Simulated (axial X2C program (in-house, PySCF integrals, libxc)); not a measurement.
Relativistic diatomic calculation, with input and output: PbGa

PbGa, single determinant with Ω = 3/2. Computed at this level: PBE0, two-component X2C with atomic mean-field Coulomb and Gaunt terms, Pb dyall-cv3z, Ga dyall-cv3z (cores contracted) (axial X2C program (in-house, PySCF integrals, libxc)).

### Log
```
two-component X2C + atomic mean field  PBE0
basis functions 270  fitting functions 1484  grid points 5805
iter        total energy     max residual
   1     -22834.610416707     6.29e+00
   2     -22835.132748847     1.90e-01
   3     -22835.139399925     2.98e-02
   4     -22835.140648692     4.72e-02
   5     -22835.141198127     6.16e-03
   6     -22835.141236876     6.13e-03
   7     -22835.141246062     1.46e-03
   8     -22835.141246996     5.97e-04
   9     -22835.141247497     3.87e-04
  10     -22835.141247593     4.74e-05
  11     -22835.141247623     9.80e-05
  12     -22835.141247640     3.94e-05
  13     -22835.141247643     1.90e-05
converged
one-electron -32254.98110050  Coulomb 9416.25071801  exact exchange -115.86313782  xc functional -354.98547285  nuclear repulsion 495.27557811  atomic mean-field constant -20.83783260
```

### The points of the curve

```tsv
R (Å)	E (hartree)	dipole (D; origin at the first atom, positive when the second is positive)	highest filled (eV)	lowest empty (eV)
2.553	−22835.138862	0.34	−4.80	−2.77
2.635	−22835.140766	0.46	−4.71	−2.71
2.716	−22835.141248	0.59	−4.62	−2.66
2.811	−22835.140468	0.75	−4.52	−2.60
2.906	−22835.138651	0.90	−4.43	−2.57
```

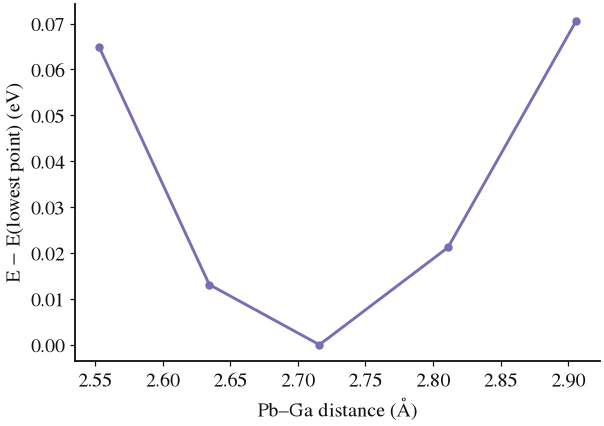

Figure 1. Energy at 5 bond lengths, for one set of occupations held fixed; the line joins the points. A polynomial of degree 3 through 5 points gives rₑ = 2.708 Å, ωₑ = 153.8 cm⁻¹ and Bₑ = 0.04441 cm⁻¹. The minimum lies 1.19 eV below Pb + Ga, each computed as one determinant at the same level.

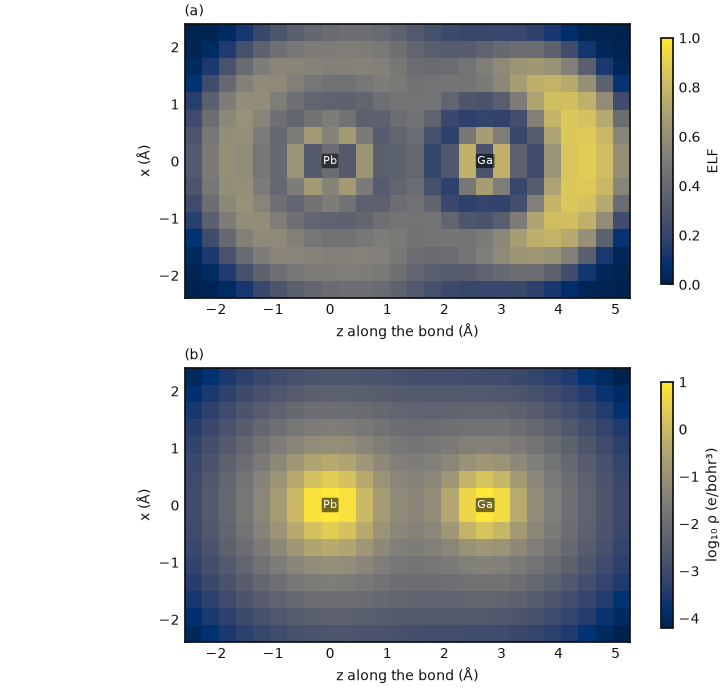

Figure 2. (a) electron localisation function; (b) electron density on a logarithmic scale, in a plane that holds the axis, at 2.72 Å, on points 0.3 Å apart (one half computed, the other mirrored); the structure near the nuclei is finer than these points.

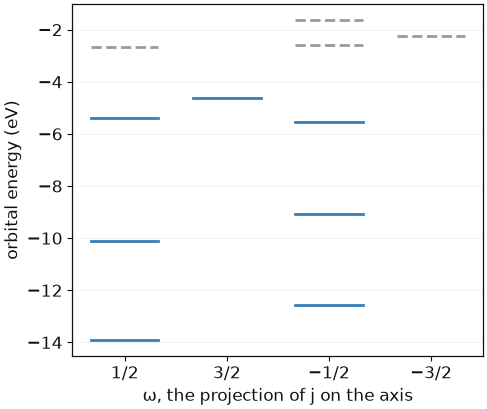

Figure 3. Orbital energies near the frontier at 2.72 Å, filled (solid) and empty (dashed). The highest filled spinor (3/2; 55 % Pb p, 41 % Ga p) lies at −4.62 eV, the lowest empty one (1/2; 57 % Pb p, 39 % Ga p) at −2.66 eV.

### Input
```
{"zs": [82, 31], "q": 0, "bas": ["dyall-cv3z", "dyall-cv3z"], "levels": ["PBE0", "HF", "PBE50"], "cc": true, "r0": 2.68, "thr": -1.0, "nmax": 90, "npts": 10, "nst": 2, "ntry": 6}
```

The line is the task of a batch: nuclear charges, charge, bases, the levels to run, a first guess of the distance and further settings. This report covers PBE0 with spin-orbit coupling. The log is that of the reference distance 2.716 Å.

The run was one of a batch that the task file lists, launched with:
```bash
python <driver script> task.json out
```

### Key numbers

```
                 quantity                                                                 value
                  outcome                                                             converged
           bond length rₑ                                                               2.708 Å
                       ωₑ                                                            153.8 cm⁻¹
    energy at the minimum                                                  −22835.14125 hartree
depth below the fragments                                                               1.19 eV
                 hardware  1 thread of Arm Neoverse V2, 24 GiB of memory available, shared host
                wall time                                                                  19 s
              peak memory                                                              0.68 GiB
```

### Remarks

To bear in mind: 5 of the 10 points asked for were kept.
